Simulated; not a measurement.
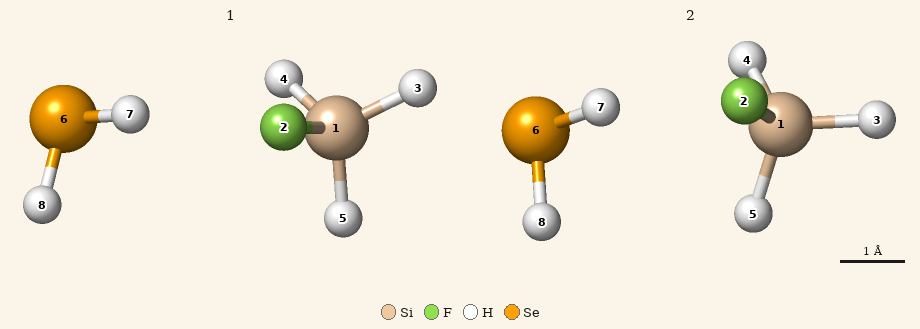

Two geometries of SiH5SeF (coarse preliminary run), drawn at one scale. One is the start of a relaxation, the other its converged end. Style: ball-and-stick. Shown at a tilt.

Computed with RKS PBE-D4/def2-SVP. (force threshold 0.03 eV/Å; at most 250 steps)

> Which of the two is the end point?

Structure 2 is the relaxed one. Over 12 geometry steps the energy falls by 0.233 eV. The largest force component goes from 1.6 to 0.0093 eV/Å. The atom that moves furthest after the best rigid fit is H5 (0.79 Å). Largest moves by element: H 0.79 Å, F 0.47 Å, Se 0.30 Å, Si 0.28 Å. Among the contacts that change: Se6–H7 1.433 → 1.485 Å, Si1–H3 1.453 → 1.502 Å, Se6–H8 1.436 → 1.484 Å, Si1–F2 1.613 → 1.650 Å. Among the angles between lasting bonds that change: F2–Si1–H4 104.5° → 109.1°, H3–Si1–H4 114.0° → 110.2°, H4–Si1–H5 114.0° → 111.5°. The run took 7 s on 4 threads of Intel Xeon Platinum 8488C (shared host).

Limits of the set-up: the start holds two separate molecules, 2.4 Å apart at their closest, whose relative position is a soft coordinate.
